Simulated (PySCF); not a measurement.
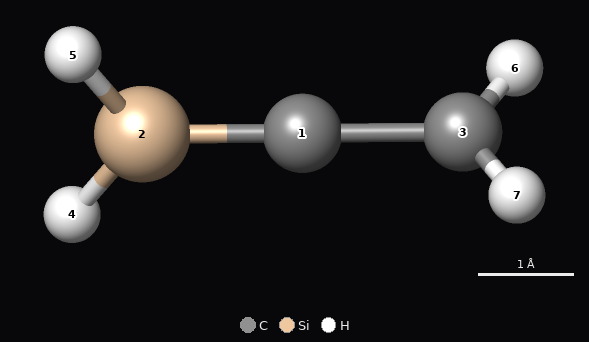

*The starting structure (ball-and-stick view, seen at a tilt; atoms are numbered from 1 in the order of the input).*

## Run report: C$_{2}$H$_{4}$Si, geometry relaxation

- system: C$_{2}$H$_{4}$Si
- method: RKS PBE-D4/def2-SVP, density fitting (PySCF 2.14.0)

### Input file
```python
import json, numpy as np
from pyscf import gto, scf, dft, mp, cc
EV, BOHR = 27.211386245988, 0.529177210903
mol = gto.M(atom="""
C -0.001636 -0.000946 0.001304
Si -1.310135 0.513006 -0.929361
C 1.311072 -0.512036 0.927896
H -2.534128 -0.206849 -0.936441
H -1.226312 1.682328 -1.730647
H 2.050050 -1.192218 0.524318
H 1.441818 -0.173457 1.947531
""", basis="def2-svp", charge=0, spin=0, max_memory=4335, verbose=0)
def mean_field(mol, dm=None):
    mf = dft.RKS(mol, xc="pbe").density_fit()
    mf.conv_tol = 1e-9; mf.grids.level = 4
    mf.kernel(dm0=dm)
    if not mf.converged: mf = mf.newton().run(mf.mo_coeff, mf.mo_occ)
    assert mf.converged
    return mf
def d4(mol):
    from pyscf.dispersion.dftd4 import DFTD4Dispersion
    real = gto.M(atom=[(mol.atom_pure_symbol(i), mol.atom_coord(i)) for i in range(7)], unit='B', charge=mol.charge, spin=None, basis='def2-svp', verbose=0)
    r = DFTD4Dispersion(real, xc="pbe", atm=True).get_dispersion(grad=True); return r["energy"], r["gradient"]
def energy_and_gradient(mol, dm=None):
    mf = mean_field(mol, dm); e, g = d4(mol)
    return mf, (mf.e_tot + e) * EV, (mf.nuc_grad_method().kernel()[:7] + g) * EV / BOHR
out = {}
# rational-function steps on a BFGS-updated Hessian; the first Hessian (eV/A^2) comes from GFN2-xTB
H = np.load("h0.npy"); x = mol.atom_coords(unit="A").ravel(); dm = old = None; trust = 0.2; steps = []
for it in range(90):
    mol.set_geom_(x.reshape(-1, 3), unit="A"); mf, e, g = energy_and_gradient(mol, dm); g = g.ravel(); dm = mf.make_rdm1()
    print(f"relax step {it + 1}: E = {e:.6f} eV, largest force component {abs(g).max():.4f} eV/A", flush=True); steps.append([e, x.reshape(-1, 3).tolist(), (-g).reshape(-1, 3).tolist()])
    if abs(g).max() < 0.03: out['converged'] = True; break
    if old is not None:
        s, z = x - old[0], g - old[1]
        if s @ z > 1e-8: H = H + np.outer(z, z) / (s @ z) - np.outer(H @ s, H @ s) / (s @ H @ s)
        trust = max(0.03, trust / 2) if e > old[2] + 1e-4 else min(0.35, trust * 1.3)
    w, V = np.linalg.eigh(H); w = np.maximum(abs(w), 0.08); f = V.T @ g; M = np.diag(np.append(w, 0.0)); M[-1, :-1] = M[:-1, -1] = f
    dx = V @ (-f / (w - np.linalg.eigvalsh(M)[0])); big = np.linalg.norm(dx.reshape(-1, 3), axis=1).max(); dx *= min(1, trust / big)
    old = (x, g, e); x = x + dx
out.update(energy=e, forces=steps[-1][2], positions=steps[-1][1], steps=steps)
out['s2'] = mf.spin_square()[0]; out['nelec'] = mol.nelec
print(f"Total energy {out['energy']:.6f} eV, <S^2> {out['s2']:.4f}")
json.dump(out, open("out.json", "w"), default=float)
```

Machine: 2 threads of Intel Xeon, 163 GiB of memory available, shared host.

Command:
```bash
OMP_NUM_THREADS=2 python run.py
```

### The program's output
```
relax step 1: E = -10000.715447 eV, largest force component 7.1311 eV/A
relax step 2: E = -10002.914047 eV, largest force component 0.7154 eV/A
relax step 3: E = -10002.979030 eV, largest force component 0.9853 eV/A
relax step 4: E = -10003.011070 eV, largest force component 1.2602 eV/A
relax step 5: E = -10003.029463 eV, largest force component 0.4048 eV/A
relax step 6: E = -10003.033368 eV, largest force component 0.0550 eV/A
relax step 7: E = -10003.033560 eV, largest force component 0.0213 eV/A
```

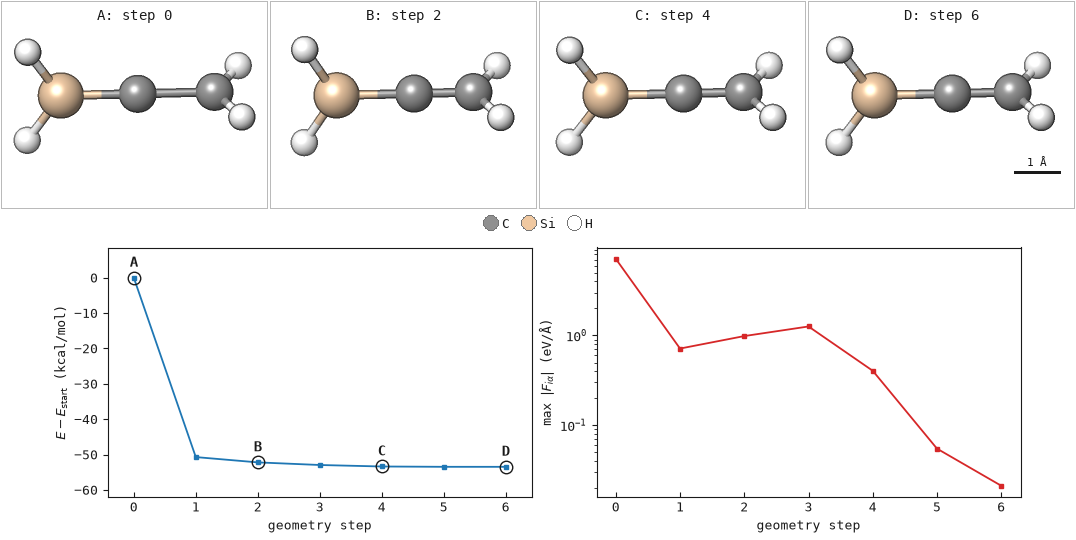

*Frames of the relaxation (ball-and-stick view, seen at a tilt) above the curves, on which the letters mark them (the first geometry is step 0 here and step 1 in the log).*

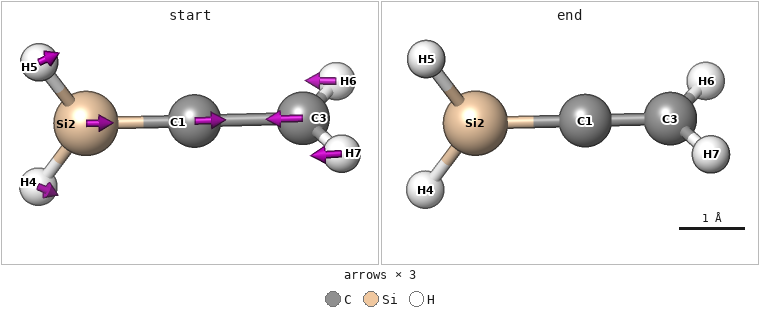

*Before (left) and after (right) the relaxation, at one scale (ball-and-stick view, seen at a tilt). The pink arrows give the displacements, magnified 3 times.*

The energy falls by 53.5 kcal/mol in 6 geometry steps. Largest force component: 7.1 eV/Å at the start, 0.021 eV/Å at the end. The largest move after the best rigid fit is that of C3, 0.20 Å. Largest moves by element: C 0.20 Å, H 0.17 Å, Si 0.15 Å. Among the contacts that change: C1–C3 1.686 → 1.322 Å, Si2–H4 1.420 → 1.492 Å, C3–H6 1.082 → 1.108 Å, C1–Si2 1.686 → 1.706 Å. Among the angles that change: H6–C3–H7 117.7° → 115.7°. (Atoms are counted from 1 in the order of the input.)

```
Total energy -10003.033560 eV, <S^2> 0.0000
```

### Trajectory as extended XYZ (Å, eV, eV/Å), 7 frames, from step=1 to step=7
```
7
Properties=species:S:1:pos:R:3:forces:R:3 step=1 energy=-10000.71545
C    -0.0016   -0.0009    0.0013    7.1311  -2.7785   5.0346
Si   -1.3101    0.5130   -0.9294    0.8757  -0.3448   0.6198
C     1.3111   -0.5120    0.9279   -6.7173   2.6127  -4.7430
H    -2.5341   -0.2068   -0.9364   -1.3535  -0.7808  -0.0189
H    -1.2263    1.6823   -1.7306    0.0747   1.2848  -0.8877
H     2.0501   -1.1922    0.5243    0.2513  -0.4283  -0.6060
H     1.4418   -0.1735    1.9475   -0.2620   0.4345   0.6011
7
Properties=species:S:1:pos:R:3:forces:R:3 step=2 energy=-10002.91405
C     0.1241   -0.0493    0.0892    0.0218  -0.0081   0.0134
Si   -1.2110    0.4740   -0.8587    0.6804  -0.2637   0.4802
C     1.1552   -0.4517    0.8181    0.7154  -0.2831   0.5057
H    -2.4985   -0.2053   -0.9223   -0.5277  -0.5337   0.1569
H    -1.2075    1.6594   -1.7062    0.2759   0.6311  -0.3336
H     1.9792   -1.1527    0.5020   -0.5831   0.2281  -0.4120
H     1.3893   -0.1645    1.8825   -0.5827   0.2290  -0.4107
7
Properties=species:S:1:pos:R:3:forces:R:3 step=3 energy=-10002.97903
C     0.1272   -0.0509    0.0899   -0.9853   0.3909  -0.6991
Si   -1.1955    0.4696   -0.8475    0.3842  -0.1570   0.2775
C     1.1377   -0.4456    0.8059    0.5037  -0.1994   0.3579
H    -2.4329   -0.3146   -0.8164   -0.4882  -0.1547  -0.0984
H    -1.0527    1.6827   -1.6565   -0.1097   0.3923  -0.3288
H     1.8810   -1.1313    0.3956    0.4807  -0.3571  -0.0618
H     1.2658   -0.1008    1.8334    0.2145   0.0848   0.5526
7
Properties=species:S:1:pos:R:3:forces:R:3 step=4 energy=-10003.01107
C     0.1275   -0.0507    0.0892    0.9801  -0.3814   0.6974
Si   -1.1994    0.4716   -0.8505    0.0190  -0.0083   0.0132
C     1.1733   -0.4604    0.8319   -1.2602   0.4933  -0.8944
H    -2.4866   -0.2936   -0.8554    0.0704   0.0621  -0.0143
H    -1.1058    1.7041   -1.6958   -0.0266  -0.0799   0.0457
H     1.9238   -1.1557    0.4118    0.0916  -0.0132   0.1189
H     1.2973   -0.1078    1.8730    0.1256  -0.0729   0.0334
7
Properties=species:S:1:pos:R:3:forces:R:3 step=5 energy=-10003.02946
C     0.1344   -0.0527    0.0962   -0.3583   0.1366  -0.2592
Si   -1.1945    0.4673   -0.8473   -0.0012   0.0046  -0.0037
C     1.1586   -0.4541    0.8197    0.4048  -0.1582   0.2900
H    -2.4932   -0.2781   -0.8672    0.0987   0.0039   0.0400
H    -1.1277    1.6974   -1.6987    0.0505  -0.0646   0.0687
H     1.9339   -1.1530    0.4301   -0.1366   0.1016   0.0174
H     1.3184   -0.1214    1.8710   -0.0579  -0.0242  -0.1532
7
Properties=species:S:1:pos:R:3:forces:R:3 step=6 energy=-10003.03337
C     0.1282   -0.0519    0.0896   -0.0085   0.0092  -0.0051
Si   -1.1979    0.4701   -0.8491    0.0550  -0.0261   0.0419
C     1.1549   -0.4535    0.8183   -0.0009  -0.0025  -0.0021
H    -2.4786   -0.2921   -0.8531   -0.0351  -0.0023  -0.0137
H    -1.1053    1.6968   -1.6904   -0.0155   0.0232  -0.0237
H     1.9222   -1.1493    0.4247    0.0089  -0.0100  -0.0098
H     1.3059   -0.1177    1.8635   -0.0040   0.0081   0.0125
7
Properties=species:S:1:pos:R:3:forces:R:3 step=7 energy=-10003.03356
C     0.1297   -0.0516    0.0922   -0.0069  -0.0101  -0.0016
Si   -1.1963    0.4670   -0.8482    0.0160   0.0063   0.0023
C     1.1571   -0.4555    0.8194   -0.0213   0.0145  -0.0157
H    -2.4838   -0.2871   -0.8575    0.0014  -0.0051   0.0046
H    -1.1092    1.6958   -1.6904   -0.0013   0.0010  -0.0007
H     1.9236   -1.1509    0.4230    0.0059  -0.0052   0.0015
H     1.3077   -0.1187    1.8644    0.0061  -0.0017   0.0095
```

### Results in brief

| quantity | value |
| --- | --- |
| outcome | converged |
| total energy | −10003.0336 eV |
| largest force (length of the vector) at the end | 0.030 eV/Å |
| wall time | 22 s (CPU time 40 s) |
| peak memory | 0.67 GiB |
